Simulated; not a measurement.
# Beryllium, beta-Sn type under r²SCAN: ground state and equation of state

What does r²SCAN give for beryllium in the beta-Sn type structure? We relax it, solve it on a dense k-mesh, switch on spin-orbit coupling, then scale the cell to 7 volumes from 88 to 112 % of the relaxed one and try a fit of the equation of state. The k-meshes are 16×16×11 for the relaxation; 30×30×15 for the dense run; 18×18×9 for spin-orbit coupling; 20×20×10 for the volumes.

Method: DFT r2SCAN, plane waves (500 eV) with PAW, scalar-relativistic; PAW files made under PBE, frozen cores solved again for the functional.

## Step 1: The structure to begin with

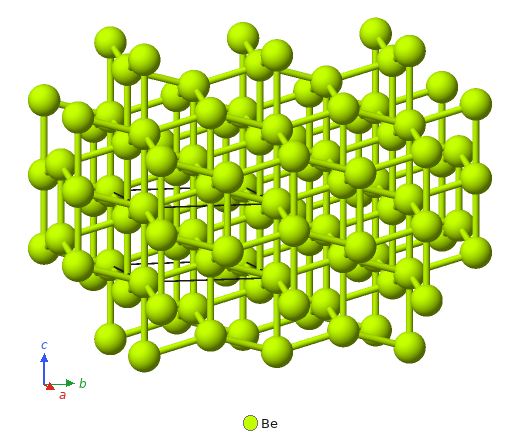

Start, viewed slightly off an axis; beryllium green. 1×2×2 conventional cells are drawn; the run uses a primitive one. Any atoms on the faces are drawn again on the opposite ones, and bonded neighbours outside are added.

As a file:

```cif
data_structure
_symmetry_space_group_name_H-M 'I4_1/amd:1'
_symmetry_Int_Tables_number 141
_cell_length_a 3.9665
_cell_length_b 3.9665
_cell_length_c 2.1657
_cell_angle_alpha 90.000
_cell_angle_beta 90.000
_cell_angle_gamma 90.000
_cell_volume 34.07
loop_
_atom_site_label
_atom_site_type_symbol
_atom_site_symmetry_multiplicity
_atom_site_Wyckoff_symbol
_atom_site_fract_x
_atom_site_fract_y
_atom_site_fract_z
_atom_site_occupancy
Be1 Be 4 a 0.00000 0.00000 0.00000 1
```

## Step 2: Relaxation of the cell

input.yaml reads:

```yaml
crystal:
  lattice:
    - [-1.9832467563, 1.9832467563, 1.0828527289]
    - [1.9832467563, -1.9832467563, 1.0828527289]
    - [1.9832467563, 1.9832467563, -1.0828527289]
  atoms:
    - { symbol: Be, position: [0.0, 0.0, 0.0] }
    - { symbol: Be, position: [0.75, 0.25, 0.5] }
hamiltonian:
  xc: r2scan
  pseudopotentials:
    kind: paw
    paw:
      Be: "pseudopotentials/Be.paw"
basis:
  ecutwfc: 500
  fft_grid_basis: typed
kpoints:
  mp_grid: { grid: [16, 16, 11], shift: [0, 0, 0] }
magnetization:
  spin_polarized: false
scf:
  occupations: { method: fermi_dirac, width: 0.1 }
relax:
  max_steps: 60
  f_tol: 0.01
  cell: {}
output:
  write_density: true
  write_potential: true
  elf: true
  volumetric_format: npy
```

Started as:

```console
dft run input.yaml --threads 1 --pin off --max-ram 3584MiB --backend cpu --events-out ev --progress --plain --runs-dir out
```

Standard output:

```text
Warning: crystal.symmetry: narrowed to the stabiliser of the k-point mesh — unitary ops 16 → 4; excluded 12 operations that carry a point of the 16×16×11 mesh (shift [0, 0, 0]) off the mesh (the run samples exactly the mesh kpoints.mp_grid names, as under crystal.symmetry.detect: false, and its converged state has the mesh's symmetry, not the crystal's; ε∞, the Born charges and the force constants of a linear response (`dielectric:` by the response, `phonons.method: dfpt`) are averaged over those of the crystal's operations that the state keeps within a tolerance, where `mesh_tensors`, `unaveraged_element` or `gamma_mean_max_change_ev_ang2` stands beside them; a row that `dielectric.field_direction` solves alone is averaged likewise, with nothing beside; a Γ-centred mesh of equal divisions is mapped onto itself by every operation and keeps the whole group, as does a half-shifted one under kpoints.further_shifts: images)
Engine: dft, x86_64-unknown-linux-gnu
Pseudopotentials: kind: paw
Pseudopotential: Be, paw, valence charge 2, recommended cutoff 500 eV (meta_gga), <dir>
Functional definition: r2SCAN
  parameter k0 = 0.174
  parameter k1 = 0.065
  parameter a1 = 4.9479
  exchange = r2scan_x(k0 = k0, k1 = k1, a1 = a1)
  correlation = r2scan_c
Crystal: 2 atoms, lattice volume = 17.037 Å³
Basis set: ecut = 500 eV, 427 PW (Γ), exchange–correlation on 96×96×96 points (64 copies of the dense FFT grid, shifted against one another)
Bands: 6, of which v1, the nominal top of the filled ones, is band 2 counted from 1 (1 counted from 0)
Symmetry: 4 space group operations
k-points: 753 of 2816
Non-local potential: Be, projectors of the file, l = 0: 2, l = 1: 2, l = 2: 1
PAW form: soft (Blöchl's): semilocal exchange-correlation on the pseudo side does not see the compensation charge
PAW frozen core: Be, regenerated for the run's functional (the file was generated under x = pbe(κ = 0.804, μ = 0.2195149727645171), c = pbe(β = 0.06672455060314922))
PAW one-centre angular grid: Be, 302 points (default); XC on 255 of its mesh's 2635 points in the sphere
Initial density: superposition of atomic densities (neutral atoms: chi_scale 0, normalization atom), corrected by the library's trained network
Initial wavefunctions: pseudopotential atomic-orbital guess
Functional: x = r2scan, c = r2scan; τ floored in thin density (d = 2e-4 eV/Å³)
SCF iter   1: F=—  HF=-185.059404 eV  |F-HF|=—  |Δ(HF+E_count)|=         —  Δρ=4.70e-3  dr2=2.90e-3  dr2_τ=4.75e-2  ethr=1.77e-3  ⟨swp⟩=5.2  Hψ=42428  notcnv=0
preconditioner: auto → none  [metal: Δε(μ)=0.007 eV  Ē_g=12.476 eV  σ=0.100 eV  W_gap=0.02  n_scr=0 (ndim 8)  ℏωp=18.0 eV  f_vac=0.000  D(μ)=0.58/eV (n_scr^D=4)]
SCF iter   2: F=—  HF=-185.062452 eV  |F-HF|=—  |Δ(HF+E_count)|=   3.05e-3  Δρ=3.29e-3  dr2=1.48e-3  dr2_τ=8.19e-6  ethr=7.25e-5  ⟨swp⟩=2.0  Hψ=15046  notcnv=0  defer=14
SCF iter   3: F=—  HF=-185.062514 eV  |F-HF|=—  |Δ(HF+E_count)|=   6.16e-5  Δρ=1.58e-3  dr2=3.56e-4  dr2_τ=5.35e-6  ethr=3.70e-5  ⟨swp⟩=1.0  Hψ=4519  notcnv=0  defer=14
SCF iter   4: F=—  HF=-185.062451 eV  |F-HF|=—  |Δ(HF+E_count)|=   6.22e-5  Δρ=4.67e-4  dr2=3.11e-5  dr2_τ=2.08e-7  ethr=8.90e-6  ⟨swp⟩=1.0  Hψ=4504  notcnv=0  defer=14
SCF iter   5: F=—  HF=-185.062446 eV  |F-HF|=—  |Δ(HF+E_count)|=   5.19e-6  Δρ=6.62e-5  dr2=6.18e-7  dr2_τ=4.32e-9  ethr=7.77e-7  ⟨swp⟩=1.0  Hψ=4504  notcnv=0  defer=14
SCF iter   6: F=-185.062446 eV  HF=-185.062446 eV  |F-HF|=5.47e-11  |Δ(HF+E_count)|=   7.03e-8  Δρ=1.26e-6  dr2=1.63e-10  dr2_τ=3.95e-12  ethr=2.50e-9  ⟨swp⟩=6.4  Hψ=15485  notcnv=0
SCF 1 converged in 6 iterations: F = -185.062446 eV  dr2 = 1.63e-10
relax step   1: F+E_penalty+E_count = -185.06244617 eV  Δ(F+E_penalty+E_count) = +0.000e0 eV  max|allowed force component| = 3.995e-3 eV/Å  Δτ_max = 0.0000 Å  P = +7.965 GPa  Ω = 17.037 Å³  (6 SCF iters, dr2 threshold 1.00e-7 eV, accepted)
Crystal: 2 atoms, lattice volume = 17.696 Å³
Basis set: ecut = 500 eV, 451 PW (Γ), exchange–correlation on 96×96×96 points (64 copies of the dense FFT grid, shifted against one another)
Initial density: handed on by an earlier stage of this run
Initial wavefunctions: those handed on with the density
iter 1 solved again at ethr=7.09e-5 eV; its pass at ethr=3.10e-3 eV (dr2=2.84e-3 eV) is discarded
SCF iter   1: F=—  HF=-185.140223 eV  |F-HF|=—  |Δ(HF+E_count)|=         —  Δρ=4.38e-3  dr2=2.85e-3  dr2_τ=3.63e-4  ethr=7.09e-5  ⟨swp⟩=1.0  Hψ=48621  notcnv=0
preconditioner: auto → none  [metal: Δε(μ)=0.003 eV  Ē_g=12.304 eV  σ=0.100 eV  W_gap=0.01  n_scr=0 (ndim 8)  ℏωp=17.7 eV  f_vac=0.000  D(μ)=0.50/eV (n_scr^D=4)]
SCF iter   2: F=—  HF=-185.139769 eV  |F-HF|=—  |Δ(HF+E_count)|=   4.54e-4  Δρ=2.08e-3  dr2=6.39e-4  dr2_τ=4.14e-6  ethr=7.09e-5  ⟨swp⟩=1.0  Hψ=4518  notcnv=0
SCF iter   3: F=—  HF=-185.139726 eV  |F-HF|=—  |Δ(HF+E_count)|=   4.36e-5  Δρ=1.32e-4  dr2=2.56e-6  dr2_τ=6.75e-8  ethr=1.60e-5  ⟨swp⟩=1.0  Hψ=4518  notcnv=0
SCF iter   4: F=—  HF=-185.139725 eV  |F-HF|=—  |Δ(HF+E_count)|=   6.04e-7  Δρ=5.25e-5  dr2=3.61e-7  dr2_τ=3.57e-9  ethr=5.00e-9  ⟨swp⟩=7.5  Hψ=17163  notcnv=0
SCF iter   5: F=-185.139725 eV  HF=-185.139725 eV  |F-HF|=3.05e-10  |Δ(HF+E_count)|=   5.61e-8  Δρ=1.09e-5  dr2=1.62e-8  dr2_τ=1.86e-10  ethr=5.00e-9  ⟨swp⟩=6.4  Hψ=15345  notcnv=0
SCF 2 converged in 5 iterations: F = -185.139725 eV  dr2 = 1.62e-8
relax step   2: F+E_penalty+E_count = -185.13972500 eV  Δ(F+E_penalty+E_count) = -7.728e-2 eV  max|allowed force component| = 3.749e-2 eV/Å  Δτ_max = 0.0020 Å  P = +4.491 GPa  Ω = 17.696 Å³  energy of the carried Pulay correction = -2.374e-6 eV  (5 SCF iters, dr2 threshold 2.00e-7 eV, accepted)
Crystal: 2 atoms, lattice volume = 18.425 Å³
Basis set: ecut = 500 eV, 471 PW (Γ), exchange–correlation on 96×96×96 points (64 copies of the dense FFT grid, shifted against one another)
iter 1 solved again at ethr=4.77e-5 eV; its pass at ethr=3.10e-3 eV (dr2=1.91e-3 eV) is discarded
SCF iter   1: F=—  HF=-185.182157 eV  |F-HF|=—  |Δ(HF+E_count)|=         —  Δρ=3.11e-3  dr2=1.91e-3  dr2_τ=3.91e-4  ethr=4.77e-5  ⟨swp⟩=1.0  Hψ=48542  notcnv=0
preconditioner: auto → none  [metal: Δε(μ)=0.001 eV  Ē_g=11.988 eV  σ=0.100 eV  W_gap=0.00  n_scr=2 (ndim 8)  ℏωp=17.3 eV  f_vac=0.000  D(μ)=0.46/eV (n_scr^D=2)]
SCF iter   2: F=—  HF=-185.181708 eV  |F-HF|=—  |Δ(HF+E_count)|=   4.49e-4  Δρ=1.38e-3  dr2=3.03e-4  dr2_τ=3.93e-6  ethr=4.77e-5  ⟨swp⟩=1.3  Hψ=4762  notcnv=0
SCF iter   3: F=—  HF=-185.181716 eV  |F-HF|=—  |Δ(HF+E_count)|=   8.14e-6  Δρ=1.83e-4  dr2=3.69e-6  dr2_τ=1.87e-7  ethr=7.57e-6  ⟨swp⟩=1.0  Hψ=4535  notcnv=0
SCF iter   4: F=—  HF=-185.181718 eV  |F-HF|=—  |Δ(HF+E_count)|=   1.86e-6  Δρ=2.93e-5  dr2=9.11e-8  dr2_τ=9.38e-10  ethr=5.00e-9  ⟨swp⟩=7.4  Hψ=17059  notcnv=0
SCF iter   5: F=-185.181718 eV  HF=-185.181718 eV  |F-HF|=7.33e-11  |Δ(HF+E_count)|=   6.73e-8  Δρ=3.94e-6  dr2=2.43e-9  dr2_τ=1.03e-11  ethr=2.28e-9  ⟨swp⟩=5.0  Hψ=17884  notcnv=0
SCF 3 converged in 5 iterations: F = -185.181718 eV  dr2 = 2.43e-9
relax step   3: F+E_penalty+E_count = -185.18171814 eV  Δ(F+E_penalty+E_count) = -4.199e-2 eV  max|allowed force component| = 6.248e-2 eV/Å  Δτ_max = 0.0090 Å  P = +1.170 GPa  Ω = 18.425 Å³  energy of the carried Pulay correction = -5.394e-6 eV  (5 SCF iters, dr2 threshold 2.00e-7 eV, accepted)
[... from here on, the SCF cycles and remarks between the steps are left out ...]
relax step   4: F+E_penalty+E_count = -185.24365956 eV  Δ(F+E_penalty+E_count) = -6.194e-2 eV  max|allowed force component| = 9.939e-2 eV/Å  Δτ_max = 0.0130 Å  P = -1.364 GPa  Ω = 18.823 Å³  energy of the carried Pulay correction = -7.160e-6 eV  (5 SCF iters, dr2 threshold 2.00e-7 eV, accepted)
relax step   5: F+E_penalty+E_count = -185.38463919 eV  Δ(F+E_penalty+E_count) = -1.410e-1 eV  max|allowed force component| = 1.407e-1 eV/Å  Δτ_max = 0.0149 Å  P = -3.248 GPa  Ω = 18.880 Å³  energy of the carried Pulay correction = -7.258e-6 eV  (5 SCF iters, dr2 threshold 2.00e-7 eV, accepted)
relax step   6: F+E_penalty+E_count = -185.59615511 eV  Δ(F+E_penalty+E_count) = -2.115e-1 eV  max|allowed force component| = 1.652e-1 eV/Å  Δτ_max = 0.0180 Å  P = -4.998 GPa  Ω = 18.669 Å³  energy of the carried Pulay correction = -6.072e-6 eV  (5 SCF iters, dr2 threshold 2.00e-7 eV, accepted)
relax step   7: F+E_penalty+E_count = -185.82171437 eV  Δ(F+E_penalty+E_count) = -2.256e-1 eV  max|allowed force component| = 1.798e-1 eV/Å  Δτ_max = 0.0175 Å  P = -4.999 GPa  Ω = 18.045 Å³  energy of the carried Pulay correction = -3.101e-6 eV  (5 SCF iters, dr2 threshold 2.00e-7 eV, accepted)
relax step   8: F+E_penalty+E_count = -186.06513995 eV  Δ(F+E_penalty+E_count) = -2.434e-1 eV  max|allowed force component| = 1.781e-1 eV/Å  Δτ_max = 0.0183 Å  P = -4.249 GPa  Ω = 17.283 Å³  energy of the carried Pulay correction = +6.779e-7 eV  (5 SCF iters, dr2 threshold 2.00e-7 eV, accepted)
relax step   9: F+E_penalty+E_count = -186.34412593 eV  Δ(F+E_penalty+E_count) = -2.790e-1 eV  max|allowed force component| = 1.758e-1 eV/Å  Δτ_max = 0.0237 Å  P = -4.618 GPa  Ω = 16.761 Å³  energy of the carried Pulay correction = +3.629e-6 eV  (5 SCF iters, dr2 threshold 2.00e-7 eV, accepted)
relax step  10: F+E_penalty+E_count = -186.54683472 eV  Δ(F+E_penalty+E_count) = -2.027e-1 eV  max|allowed force component| = 2.170e-1 eV/Å  Δτ_max = 0.0197 Å  P = -0.330 GPa  Ω = 15.924 Å³  energy of the carried Pulay correction = +7.931e-6 eV  (5 SCF iters, dr2 threshold 2.00e-7 eV, accepted)
relax step  11: F+E_penalty+E_count = -186.65556857 eV  Δ(F+E_penalty+E_count) = -1.087e-1 eV  max|allowed force component| = 1.317e-1 eV/Å  Δτ_max = 0.0541 Å  P = +3.059 GPa  Ω = 15.429 Å³  energy of the carried Pulay correction = +1.066e-5 eV  (5 SCF iters, dr2 threshold 2.00e-7 eV, accepted)
relax step  12: F+E_penalty+E_count = -186.67647508 eV  Δ(F+E_penalty+E_count) = -2.091e-2 eV  max|allowed force component| = 6.964e-3 eV/Å  Δτ_max = 0.0412 Å  P = -0.053 GPa  Ω = 15.802 Å³  energy of the carried Pulay correction = +7.702e-6 eV  (4 SCF iters, dr2 threshold 2.00e-7 eV, accepted)
relax step  13: F+E_penalty+E_count = -186.67674581 eV  Δ(F+E_penalty+E_count) = -2.707e-4 eV  max|allowed force component| = 6.365e-4 eV/Å  Δτ_max = 0.0014 Å  P = +0.002 GPa  Ω = 15.797 Å³  energy of the carried Pulay correction = +7.757e-6 eV  (3 SCF iters, dr2 threshold 2.00e-7 eV, accepted)
relax step  14: F+E_penalty+E_count = -186.67674929 eV  Δ(F+E_penalty+E_count) = -3.483e-6 eV  max|allowed force component| = 3.199e-5 eV/Å  Δτ_max = 0.0001 Å  P = +0.000 GPa  Ω = 15.797 Å³  energy of the carried Pulay correction = +7.755e-6 eV  (2 SCF iters, dr2 threshold 3.58e-8 eV, accepted)
relax step  15: F+E_penalty+E_count = -186.68014841 eV  Δ(F+E_penalty+E_count) = -3.399e-3 eV  max|allowed force component| = 1.005e-3 eV/Å  Δτ_max = 0.0000 Å  P = +0.165 GPa  Ω = 15.797 Å³  stress off target by 4.96e-1 GPa  SCF on the basis re-selected at this cell (its energy is not comparable with the rows above)  (5 SCF iters)
relax step  16: F+E_penalty+E_count = -186.68018232 eV  Δ(F+E_penalty+E_count) = -3.391e-5 eV  max|allowed force component| = 2.467e-4 eV/Å  Δτ_max = 0.0005 Å  P = +0.017 GPa  Ω = 15.815 Å³  energy of the carried Pulay correction = -1.682e-7 eV  (2 SCF iters, dr2 threshold 2.00e-7 eV, accepted)
iter 1 solved again at ethr=3.15e-9 eV; its pass at ethr=3.10e-3 eV (dr2=1.26e-7 eV) is discarded
SCF iter   1: F=—  HF=-186.680182 eV  |F-HF|=—  |Δ(HF+E_count)|=         —  Δρ=2.95e-5  dr2=8.80e-8  dr2_τ=5.21e-9  ethr=3.15e-9  ⟨swp⟩=3.1  Hψ=54780  notcnv=0
SCF iter   2: F=—  HF=-186.680182 eV  |F-HF|=—  |Δ(HF+E_count)|=   2.54e-8  Δρ=1.44e-5  dr2=2.04e-8  dr2_τ=1.42e-9  ethr=2.20e-9  ⟨swp⟩=1.0  Hψ=4518  notcnv=0
SCF iter   3: F=-186.680182 eV  HF=-186.680182 eV  |F-HF|=9.12e-12  |Δ(HF+E_count)|=   9.87e-9  Δρ=3.82e-7  dr2=1.10e-11  dr2_τ=3.85e-13  ethr=1.00e-12  ⟨swp⟩=5.0  Hψ=17660  notcnv=0
SCF 17 converged in 3 iterations: F = -186.680182 eV  dr2 = 1.10e-11
relax step  17: F+E_penalty+E_count = -186.68018250 eV  Δ(F+E_penalty+E_count) = -1.723e-7 eV  max|allowed force component| = 2.556e-4 eV/Å  Δτ_max = 0.0000 Å  P = +0.018 GPa  Ω = 15.815 Å³  stress off target by 3.67e-2 GPa  SCF on the basis re-selected at this cell (its energy is not comparable with the rows above)  (3 SCF iters)
basis re-selected at this cell: Δ(F+E_penalty+E_count) = -1.723e-7 eV, ΔP = +0.001 GPa vs the last step (what re-selecting the basis moved, of the pressure what is left beyond the Pulay correction that the steps carried, after the strain that the cell walked since its last selection, with what the two solves' SCF thresholds leave and, on support functions, any second-order correction that the steps lacked; it is no measure of the basis error at this ecutwfc). This SCF's stress stands 3.67e-2 GPa from its target on what of the cell is left free (relax.cell.stress_tol is 5.00e-2 GPa) and its largest allowed force component is 2.56e-4 eV/Å (relax.f_tol is 1.00e-2 eV/Å): within both
SCF converged after 3 iterations
Free energy (F): -186.680182 eV
Harris-Foulkes:  -186.680182 eV  (|F-HF|=9.12e-12)
Internal energy: -186.676620 eV  (E = F + TS)
E sigma→0 (E₀):  -186.678401 eV
Entropy (-TS):   -0.003563 eV (-1.781 meV/atom)
Fermi energy:    8.081067 eV
--- Per-component energies (eV) ---
  E_band       = 11.141005
  E_kinetic    = 41.788485
  E_local      = 6.316874  (includes V_loc(G=0)·N_el)
  E_nonlocal   = 8.439446
  E_hartree    = 0.091261
  E_xc         = -37.985286
  E_vxc        = -44.684369  (∫ρ·V_xc dr)
  E_paw        = -121.820019  (= ΣΔE_a)
  E_vpaw       = -2.664810  (= ΣTr[D̂ρ^β])
  E_aug_tail   = -0.000001  (compensation charges beyond the density's cutoff)
  E_vtau       = 1.762857  (kinetic-family band-sum trace: ∫τ·v_τ [+ j·A + Jᵃ·Aᵃ] dr)
  E_ewald      = -83.483327
  E_core_change = -0.024054  (= ΣΔE_core)
  E_smearing   = -0.003563  (= −TS)
  E_closure    = 0.000000  (closes the sum)
  Σ components = -186.680182   (vs F -186.680182, Δ=0.00e0)
--- Forces (eV/Å), atoms counted from 1 ---
  atom   1  Be     0.00025563    -0.00025563    -0.00000000
  atom   2  Be    -0.00025563     0.00025563     0.00000000
  max |Σ_I F_I| component: 0.00e0 eV/Å
--- Stress (GPa, compression-positive) ---
        0.018302       0.007207      -0.010368
        0.007207       0.018302      -0.010368
       -0.010368      -0.010368       0.017499
  P = ⅓ Tr σ = 0.0180 GPa (0.180 kbar)
--- Band table (eV; the first three rows and the last of 753) ---
  k-point 0: bands = ["-4.0112", "3.4867", "9.2979", "25.5569", "25.5748", "28.6166"]
  k-point 1: bands = ["-3.9337", "3.0203", "9.9428", "25.6286", "25.6463", "28.5997"]
  k-point 2: bands = ["-3.7009", "1.9962", "11.5002", "25.8396", "25.8570", "28.5307"]
  k-point 752: bands = ["4.1750", "4.5228", "9.8115", "9.8188", "20.7647", "21.7499"]
--- Relaxed structure (15 steps of the walk, 15 accepted, 2 SCFs on fresh bases) ---
  F+E_penalty+E_count = -186.68018250 eV   max|allowed force component| = 2.556e-4 eV/Å   (the final SCF, on the basis selected at the relaxed cell)
  cell:  # Å, volume = 15.8150 Å³
    - [-1.52405467055914, 1.249580494929135, 1.1149913258234945]
    - [1.2495804949291347, -1.5240546705591398, 1.1149913258234945]
    - [2.756045244387718, 2.756045244387718, -1.6176912812082809]
  atoms:
    - { symbol: Be, position: [-0.041585017496886346, 0.04158501749688634, -1.6700932766937493e-19] }
    - { symbol: Be, position: [0.7915850174968866, 0.2084149825031137, 0.5000000000000001] }
```

Run time: 4 min. Hardware: 1 thread of Intel Xeon Platinum 8259CL at 2.50GHz (Skylake/Cascade Lake), shared host; peak memory 0.7 GiB.

Relaxation path:

| step | energy change (meV/atom) | largest force (eV/Å) | pressure (GPa) | volume (Å³/atom) |
| --- | --- | --- | --- | --- |
| 1 | 0.00 | 0.0040 | 7.97 | 8.518 |
| 2 | -38.64 | 0.0375 | 4.49 | 8.848 |
| 3 | -59.64 | 0.0625 | 1.17 | 9.213 |
| 4 | -90.61 | 0.0994 | -1.36 | 9.412 |
| 5 | -161.10 | 0.1407 | -3.25 | 9.440 |
| 6 | -266.85 | 0.1652 | -5.00 | 9.334 |
| 7 | -379.63 | 0.1798 | -5.00 | 9.023 |
| 8 | -501.35 | 0.1781 | -4.25 | 8.641 |
| 9 | -640.84 | 0.1758 | -4.62 | 8.381 |
| 10 | -742.19 | 0.2170 | -0.33 | 7.962 |
| 11 | -796.56 | 0.1317 | 3.06 | 7.715 |
| 12 | -807.01 | 0.0070 | -0.05 | 7.901 |
| 13 | -807.15 | 0.0006 | 0.00 | 7.899 |
| 14 | -807.15 | 0.0000 | 0.00 | 7.899 |
| 15 | -808.85 | 0.0010 | 0.16 | 7.899 |
| 16 | -808.87 | 0.0002 | 0.02 | 7.908 |
| 17 | -808.87 | 0.0003 | 0.02 | 7.908 |

Steps that repeat a cell are solved on a basis chosen anew, so their changes of energy are no gain of the relaxation.

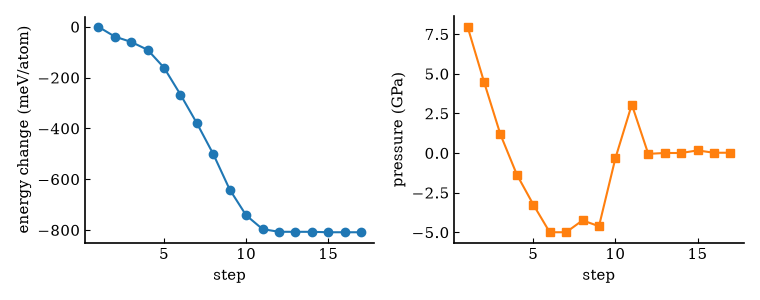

Energy and pressure over the accepted steps.

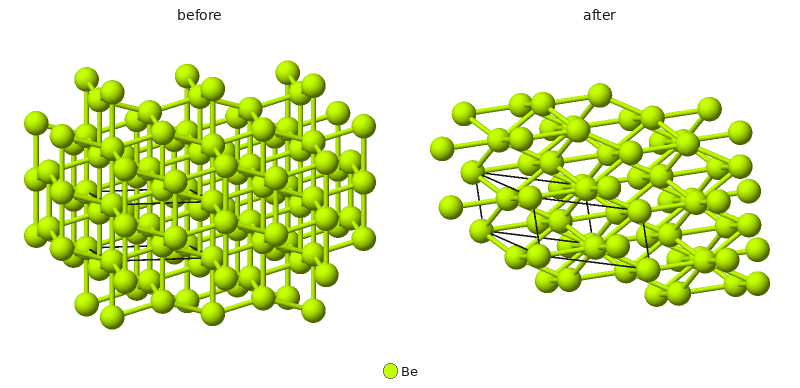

Before and after, at one scale. The cells drawn are those of the first picture.

Changes in the cell that was computed:

|  | before | after | change |
| --- | --- | --- | --- |
| a (Å) | 3.007 | 2.264 | -24.7 % |
| b (Å) | 3.007 | 2.264 | -24.7 % |
| c (Å) | 3.007 | 4.220 | +40.4 % |
| α (°) | 97.45 | 105.54 | +8.3 % |
| β (°) | 97.45 | 105.54 | +8.3 % |
| γ (°) | 137.78 | 120.03 | -12.9 % |
| volume (Å³/atom) | 8.518 | 7.908 | -7.2 % |
| shortest distance (Å) | 2.056 | 2.209 | +7.5 % |
| space group (spins left aside) | I4_1/amd | P6_3/mmc | changed |

## Step 3: The energy on a finer k-mesh

input.yaml reads:

```yaml
crystal:
  lattice:
    - [-1.5240546706, 1.2495804949, 1.1149913258]
    - [1.2495804949, -1.5240546706, 1.1149913258]
    - [2.7560452444, 2.7560452444, -1.6176912812]
  atoms:
    - { symbol: Be, position: [0.9584149825, 0.0415850175, 0.0] }
    - { symbol: Be, position: [0.7915850175, 0.2084149825, 0.5] }
hamiltonian:
  xc: r2scan
  pseudopotentials:
    kind: paw
    paw:
      Be: "pseudopotentials/Be.paw"
basis:
  ecutwfc: 500
  fft_grid_basis: typed
kpoints:
  mp_grid: { grid: [30, 30, 15], shift: [0, 0, 0] }
magnetization:
  spin_polarized: false
scf:
  occupations: { method: fermi_dirac, width: 0.1 }
```

Started as:

```console
dft run input.yaml --threads 1 --pin off --max-ram 3584MiB --backend cpu --events-out ev --progress --plain --runs-dir out
```

Standard output (excerpt; [...] marks lines left out):

```text
[...]
[... 3 set-up lines as earlier in the session ...]
[...]
Crystal: 2 atoms, lattice volume = 15.815 Å³
Basis set: ecut = 500 eV, 391 PW (Γ), exchange–correlation on 72×72×128 points (64 copies of the dense FFT grid, shifted against one another)
Bands: 6, of which v1, the nominal top of the filled ones, is band 2 counted from 1 (1 counted from 0)
[... 1 set-up line as earlier in the session ...]
Space group: C2/c (ITA 15), of the structure as read, at distance tolerance 2.5e-5 Å
k-points: 3496 of 13500
[...]
SCF iter   1: F=—  HF=-186.666149 eV  |F-HF|=—  |Δ(HF+E_count)|=         —  Δρ=3.74e-3  dr2=1.66e-3  dr2_τ=5.78e-2  ethr=1.77e-3  ⟨swp⟩=5.5  Hψ=191623  notcnv=0
[...]
SCF iter   6: F=-186.676968 eV  HF=-186.676968 eV  |F-HF|=5.12e-9  |Δ(HF+E_count)|=   5.92e-7  Δρ=1.63e-5  dr2=3.40e-8  dr2_τ=5.92e-10  ethr=2.50e-9  ⟨swp⟩=1.0  Hψ=52440  notcnv=0
[...]
SCF converged after 6 iterations
Free energy (F): -186.676968 eV
[...]
E sigma→0 (E₀):  -186.675260 eV
Entropy (-TS):   -0.003417 eV (-1.708 meV/atom)
Fermi energy:    8.228490 eV
[...]
```

Run time: 50 s. Hardware: 1 thread of Intel Xeon Platinum 8259CL at 2.50GHz (Skylake/Cascade Lake), shared host; peak memory 1 GiB.

[end of part 1 of 2]
